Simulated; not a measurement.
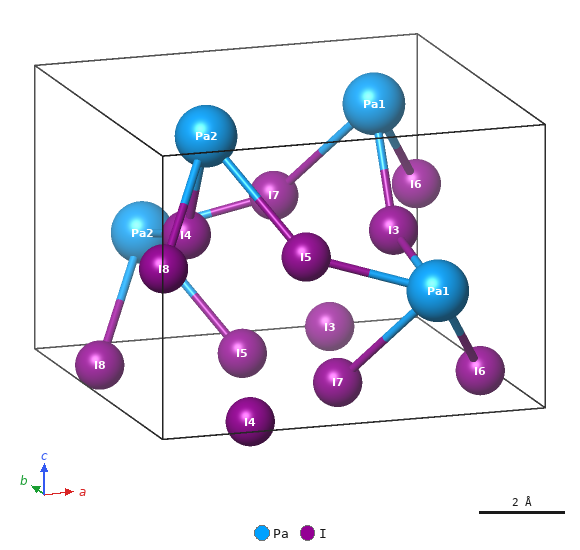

This is the input geometry for a relaxation of a crystal of PaI3 (built on the LaF3 type) (coarse preliminary run). Style: ball-and-stick. Shown: the conventional cell (2 times the calculation's cell), slightly off an axis. Lengths and directions refer to the drawn axes.

Case: volume 38.505 Å^3/atom.

Theory: DFT PBE, scalar-relativistic, plane waves, PAW.

The input:
```yaml
crystal:
  lattice:
    - [5.7736767637, -0.6493666015, 0.0]
    - [-3.4492063552, 5.9742006529, 0.0]
    - [0.0, 0.0, 9.5506829411]
  atoms:
    - { symbol: Pa, position: [0.1833634386, 0.679936864, 0.25], spin: 1.85 }
    - { symbol: Pa, position: [0.8166365614, 0.4965734255, 0.75], spin: 1.85 }
    - { symbol: I, position: [-0.1246774375, -0.0770869329, 0.25] }
    - { symbol: I, position: [0.1246774375, 0.0475905046, 0.75] }
    - { symbol: I, position: [0.365007475, 0.6457502722, 0.5636677531] }
    - { symbol: I, position: [0.634992525, 0.2807427972, 0.0636677531] }
    - { symbol: I, position: [0.634992525, 0.2807427972, 0.4363322469] }
    - { symbol: I, position: [0.365007475, 0.6457502722, 0.9363322469] }
basis:
  ecutwfc: 420
  ecutrho_ratio: 4
kpoints:
  mp_grid: { grid: [4, 4, 2] }
hamiltonian:
  xc: pbe
scf:
  occupations: { method: gaussian, width: 0.05 }
output:
  forces: true
  stress: true
  eigenvalues: true
  populations: true
magnetization:
  spin_polarized: true
relax:
  f_tol: 0.01
  max_steps: 40
  cell: { stress_tol: 0.1, fix: [volume] }
```

**Predict the outcome.**

After 3 accepted moves (4 points after the start) the energy has fallen by 18.4 meV per cell of the calculation. The largest force component goes from 0.036 to 0.0068 eV/Å. The pressure goes from 0.31 to 0.58 GPa. At 1 point the geometry stayed and the basis and grid were re-selected for the new cell (energy shift of less than 0.05 meV per cell of the calculation at most each time). The largest moves relative to the cell, 0.040 Å, are those of I3 and I4. I3 goes along [0 −1 1]. Largest moves by element: I 0.040 Å, Pa 0.037 Å. The drawn cell changes at constant volume: a 9.551 → 9.437 Å (−1.2 %), b 9.351 → 9.275 Å (−0.8 %), c 6.898 → 7.039 Å (+2.0 %). Near-neighbour distances that change, for instance: Pa1–I6 3.238 → 3.214 Å, Pa1–I3 3.312 → 3.294 Å, Pa1–I5 3.231 → 3.215 Å, Pa1–I6 (another image) 3.784 → 3.789 Å. The space group stays Ama2 (No. 40).

Final geometry:

```xyz
8
Lattice="5.7760 -0.7291 0.0000 -3.5194 6.0958 0.0000 0.0000 0.0000 9.4367" Properties=species:S:1:pos:R:3 pbc="T T T"
Pa   -1.3681    4.0247    2.3592
Pa    2.9745    2.4680    7.0775
I     1.7937    4.9503    2.3592
I     0.5920    0.1927    7.0775
I    -0.1553    3.6734    5.3156
I     2.6724    1.2421    0.5973
I     2.6724    1.2421    4.1211
I    -0.1553    3.6734    8.8394
```

After the run, drawn alike:

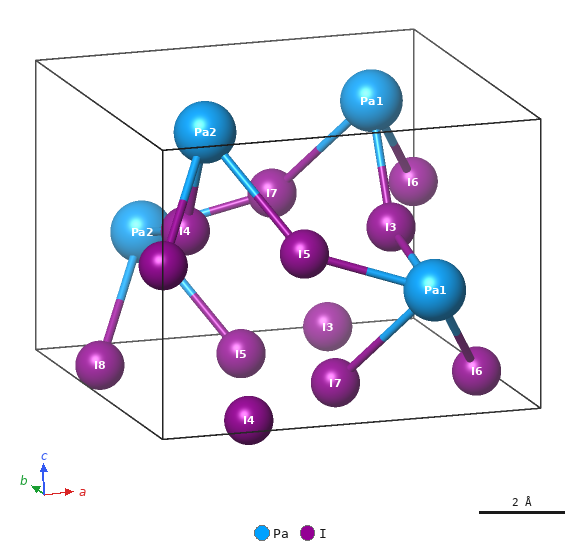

Time and hardware: the PBE fixed-volume relaxation behind this (8 atoms in its input) needed 4 min on 4 threads (processor not recorded). The program was a development build.
